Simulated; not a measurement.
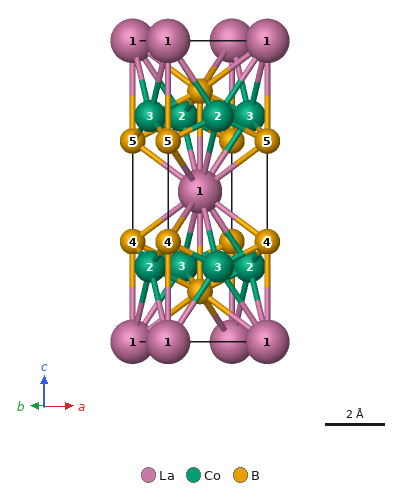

The structure as given in the input (ball-and-stick view of the cell 2 times as large as that of the calculation, set on its symmetry axes, seen at an oblique angle; atoms are numbered from 1 in the order of the input). An atom can appear more than once, as a periodic image.

Run report: LaCo$_{2}$B$_{2}$, single-point calculation

System: LaCo$_{2}$B$_{2}$ (I4/mmm, 5 atoms in the cell).
Method: DFT, PBE, plane waves, PAW, no spin polarisation.

The structure was built on a prototype by a generator; it need not be a known phase. Figures and captions count atoms from 1; the log counts them from 0 in places.

The program's output:
```
basis.fft_grid_basis auto: the FFT boxes are laid along the combinations [[1, 0, 1], [0, 1, 1], [0, 0, 1]] of the cell's own vectors, 3.597, 3.597 and 5.731 Å long. The dense box has 25×25×40 points. Along the cell's own vectors, as sized, it would have 40×40×40, 2.56 times as many. Of the 16 symmetry operations that the crystal satisfies within crystal.symmetry.tolerance (time reversal apart; of a slab, those that keep its plane) the dense box along the cell's own vectors carries 16, and the one as laid loses 12 of those. basis.fft_grid_basis: typed keeps the cell's own vectors: state it where this run's energies or levels are differenced outside the engine with another run's, or held beside a run that keeps those vectors.
scf.n_extra_bands = 4 over 26 filled bands (N_el = 51.0): the run solves 30 bands
Engine: dft, aarch64-unknown-linux-gnu
Pseudopotentials: kind: paw
Pseudopotential: La, paw, valence charge 11, recommended cutoff 420 eV (normal), La.paw
Pseudopotential: Co, paw, valence charge 17, recommended cutoff 420 eV (normal), Co.paw
Pseudopotential: B, paw, valence charge 3, recommended cutoff 420 eV (normal), B.paw
Functional definition: PBE
  parameter kappa = 0.804
  parameter beta = 0.06672455060314922
  exchange = pbe_x(kappa = kappa, mu = beta*pi^2/3)
  correlation = pbe_c(beta = beta)
Crystal: 5 atoms, lattice volume = 66.437 Å³
Basis set: ecut = 420 eV, 1301 PW (Γ), FFT grids on a1+a3, a2+a3, a3, exchange–correlation on 50×50×80 points (8 copies of the dense FFT grid, shifted against one another)
Bands: 30, of which v1, the nominal top of the filled ones, is band 26 counted from 1 (25 counted from 0)
Symmetry: 16 space group operations
Space group: I4/mmm (ITA 139), of the structure as read, at distance tolerance 4.1e-5 Å
k-points: 163 of 1728
Non-local potential: La, projectors of the file, l = 0: 3, l = 1: 2, l = 2: 2, l = 3: 3
Non-local potential: Co, projectors of the file, l = 0: 3, l = 1: 2, l = 2: 3, l = 3: 1
Non-local potential: B, projectors of the file, l = 0: 2, l = 1: 2, l = 2: 1
PAW form: soft (Blöchl's): semilocal exchange-correlation on the pseudo side does not see the compensation charge
PAW one-centre angular grid: La, 590 points (default); XC on 64 Gauss nodes
PAW one-centre angular grid: Co, 590 points (default); XC on 64 Gauss nodes
PAW one-centre angular grid: B, 110 points (default); XC on 64 Gauss nodes
Initial density: superposition of atomic densities (chi_scale 0, normalization cell)
Initial wavefunctions: pseudopotential atomic-orbital guess
Functional: x = pbe(κ = 0.804, μ = 0.2195149727645171), c = pbe(β = 0.06672455060314922)
SCF iter   1: F=—  HF=-16818.860439 eV  |F-HF|=—  |Δ(HF+E_count)|=         —  Δρ=6.46e-2  dr2=7.77e0  ethr=3.10e-3  ⟨swp⟩=4.7  Hψ=20774  notcnv=0
preconditioner: auto → Kerker (q_TF=auto, 2.611 Å⁻¹)  [metal: Δε(μ)=0.025 eV  Ē_g=7.269 eV  σ=0.050 eV  W_gap=0.28  n_scr=24 (ndim 8)  ℏωp=26.2 eV  f_vac=0.000  D(μ)=2.15/eV (n_scr^D=10)]
SCF iter   2: F=—  HF=-16817.591029 eV  |F-HF|=—  |Δ(HF+E_count)|=    1.27e0  Δρ=3.76e-2  dr2=3.62e0  ethr=3.10e-3  ⟨swp⟩=3.0  Hψ=9543  notcnv=0  defer=49
SCF iter   3: F=—  HF=-16816.663529 eV  |F-HF|=—  |Δ(HF+E_count)|=   9.28e-1  Δρ=8.15e-3  dr2=9.53e-2  ethr=3.10e-3  ⟨swp⟩=5.1  Hψ=13352  notcnv=0  defer=50
SCF iter   4: F=—  HF=-16816.649678 eV  |F-HF|=—  |Δ(HF+E_count)|=   1.39e-2  Δρ=4.92e-3  dr2=1.40e-2  ethr=1.87e-4  ⟨swp⟩=3.7  Hψ=9470  notcnv=0  defer=48
SCF iter   5: F=—  HF=-16816.647086 eV  |F-HF|=—  |Δ(HF+E_count)|=   2.59e-3  Δρ=2.60e-3  dr2=4.52e-3  ethr=2.74e-5  ⟨swp⟩=2.1  Hψ=8448  notcnv=0  defer=47
SCF iter   6: F=—  HF=-16816.646670 eV  |F-HF|=—  |Δ(HF+E_count)|=   4.16e-4  Δρ=5.21e-4  dr2=2.55e-4  ethr=8.86e-6  ⟨swp⟩=2.0  Hψ=7335  notcnv=0  defer=47
SCF iter   7: F=—  HF=-16816.646639 eV  |F-HF|=—  |Δ(HF+E_count)|=   3.12e-5  Δρ=4.86e-4  dr2=1.88e-4  ethr=4.99e-7  ⟨swp⟩=2.0  Hψ=8593  notcnv=0  defer=47
SCF iter   8: F=—  HF=-16816.646616 eV  |F-HF|=—  |Δ(HF+E_count)|=   2.23e-5  Δρ=4.98e-5  dr2=2.56e-6  ethr=3.68e-7  ⟨swp⟩=2.0  Hψ=5590  notcnv=0  defer=47
SCF iter   9: F=—  HF=-16816.646590 eV  |F-HF|=—  |Δ(HF+E_count)|=   2.64e-5  Δρ=2.73e-5  dr2=5.87e-7  ethr=5.02e-9  ⟨swp⟩=2.0  Hψ=8784  notcnv=0  defer=47
SCF iter  10: F=-16816.646590 eV  HF=-16816.646590 eV  |F-HF|=1.26e-8  |Δ(HF+E_count)|=   6.00e-8  Δρ=5.28e-6  dr2=1.87e-8  ethr=1.96e-10  ⟨swp⟩=7.9  Hψ=26384  notcnv=0
SCF 1 converged in 10 iterations: F = -16816.646590 eV  dr2 = 1.87e-8
  greatest PAW one-centre occupation: 1.000 electrons in one spin orbital (limit 2), on the Co atom at site 2 (counted from 0), in its partial waves of l = 0
```

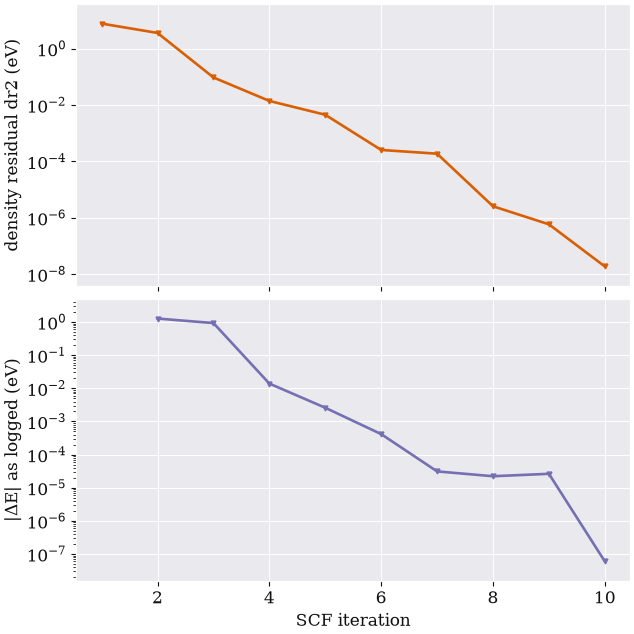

Convergence of the self-consistent field: density residual dr2 and size of the energy change against the SCF iteration. The residual falls at every step.

```
SCF converged after 10 iterations
Free energy (F): -16816.646590 eV
Harris-Foulkes:  -16816.646590 eV  (|F-HF|=1.26e-8)
Internal energy: -16816.643589 eV  (E = F + TS)
E sigma→0 (E₀):  -16816.645090 eV
Entropy (-TS):   -0.003001 eV (-0.600 meV/atom)
Fermi energy:    14.235929 eV
--- Per-component energies (eV) ---
  E_band       = -596.571781
  E_kinetic    = 1201.688694
  E_local      = -8871.380118  (includes V_loc(G=0)·N_el)
  E_nonlocal   = 1021.562073
  E_hartree    = 3866.458445
  E_xc         = -524.377916
  E_vxc        = -638.025903  (∫ρ·V_xc dr)
  E_paw        = -8601.648020  (= ΣΔE_a)
  E_vpaw       = -1043.320933  (= ΣTr[D̂ρ^β])
  E_aug_tail   = 0.000198  (compensation charges beyond the density's cutoff)
  E_ewald      = -4908.946945
  E_smearing   = -0.003001  (= −TS)
  E_closure    = 0.000000  (closes the sum)
  Σ components = -16816.646590   (vs F -16816.646590, Δ=0.00e0)
--- Forces (eV/Å), atoms counted from 1 ---
  atom   1  La     0.00000000     0.00000000     0.00000000
  atom   2  Co     0.00000000     0.00000000     0.00000000
  atom   3  Co     0.00000000     0.00000000     0.00000000
  atom   4  B      0.00000000    -0.00000000     0.00236597
  atom   5  B      0.00000000    -0.00000000    -0.00236597
  max |Σ_I F_I| component: 2.78e-17 eV/Å
--- Stress (GPa, compression-positive) ---
        0.016822       0.000000       0.000000
        0.000000       0.016822       0.000000
        0.000000       0.000000       0.016381
  P = ⅓ Tr σ = 0.0167 GPa (0.167 kbar)
--- Band table (eV; the first three rows and the last of 163) ---
  k-point 0: bands = ["-80.7542", "-80.7252", "-44.1913", "-44.1913", "-44.0609", "-44.0609", "-43.8489", "-43.8195", "-18.0180", "-1.8732", "-1.3135", "-1.3135", "4.2549", "7.5870", "9.8711", "10.9789", "10.9789", "11.0230", "11.8542", "12.1426", "12.1426", "13.0721", "13.6205", "13.7305", "13.9125", "13.9125", "13.9162", "14.4354", "16.5719", "16.5719"]
  k-point 1: bands = ["-80.7532", "-80.7262", "-44.1925", "-44.1817", "-44.0709", "-44.0600", "-43.8479", "-43.8205", "-18.0034", "-1.8498", "-1.4070", "-1.3829", "4.4351", "7.5927", "10.0640", "10.7647", "11.0515", "11.1978", "11.5151", "11.8209", "12.5097", "13.0326", "13.5135", "13.6299", "13.8223", "13.8597", "14.1275", "14.6861", "16.4342", "16.6093"]
  k-point 2: bands = ["-80.7506", "-80.7288", "-44.1957", "-44.1555", "-44.0980", "-44.0575", "-43.8452", "-43.8232", "-17.9635", "-1.7868", "-1.6346", "-1.5663", "4.9367", "7.6143", "10.2348", "10.7729", "11.0147", "11.2535", "11.2548", "11.3825", "12.7727", "12.9132", "13.2606", "13.3889", "13.7241", "14.0112", "14.6918", "14.8897", "16.0030", "16.7057"]
  k-point 162: bands = ["-80.7542", "-80.7252", "-44.1913", "-44.1913", "-44.0609", "-44.0609", "-43.8489", "-43.8195", "-18.0148", "-2.0493", "-1.3106", "-1.3106", "5.1799", "7.1215", "9.6418", "10.6868", "10.6868", "11.0259", "11.3839", "12.2656", "12.2656", "12.3373", "13.6253", "14.4354", "14.4816", "14.4816", "14.8341", "15.2026", "16.1170", "16.3234"]
```

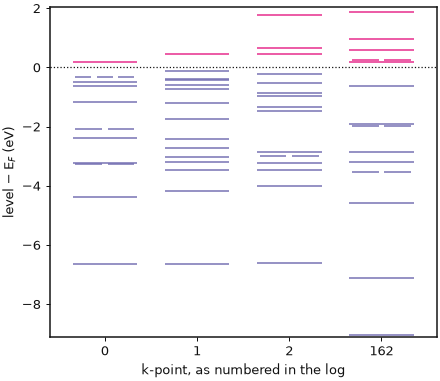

Kohn–Sham levels near the Fermi level (dotted) at the few k-points that the log prints; levels within 0.02 eV of each other stand side by side. The system is metallic on the full mesh.

The run was set up as follows.

The input:
```yaml
crystal:
  lattice:
    - [-1.798417641, 1.798417641, 5.135330951]
    - [1.798417641, -1.798417641, 5.135330951]
    - [1.798417641, 1.798417641, -5.135330951]
  atoms:
    - { symbol: La, position: [0.0, 0.0, 0.0] }
    - { symbol: Co, position: [0.75, 0.25, 0.5] }
    - { symbol: Co, position: [0.25, 0.75, 0.5] }
    - { symbol: B, position: [0.3327601283, 0.3327601283, 0.0] }
    - { symbol: B, position: [0.6672398717, 0.6672398717, 0.0] }
basis:
  ecutwfc: 420
kpoints:
  mp_grid: { grid: [12, 12, 12] }
hamiltonian:
  xc: pbe
scf:
  occupations: { method: gaussian, width: 0.05 }
  initial_density: { chi_scale: 0.0 }
  n_extra_bands: 4
output:
  forces: true
  eigenvalues: true
  stress: true
```

Launched with:
```bash
dft run input.yaml --threads 8 --pin off --max-ram 14336MiB --backend cpu --events-out ev --progress --plain --runs-dir out
```

Summary:

| quantity | value |
| --- | --- |
| outcome | converged |
| space group (tolerance 0.01 Å) | I4/mmm (139) |
| electrons treated | 51 |
| free energy | −16816.6466 eV |
| Fermi energy | 14.236 eV |
| gap on the k-point mesh | none (metallic) |
| pressure | 0.02 GPa |
| largest force (length of the vector) | 0.002 eV/Å |
| hardware | 8 threads of Arm Neoverse V1, 24 GiB of memory available, shared host |
| wall time | 3.8 s (CPU time 28 s) |
| peak memory | 0.62 GiB |

Remarks:

Settings chosen away from the usual ones: scf.initial_density.chi_scale set to 0.0; scf.n_extra_bands set to 4. The run has no spin polarisation, so a magnetic state may lie lower.
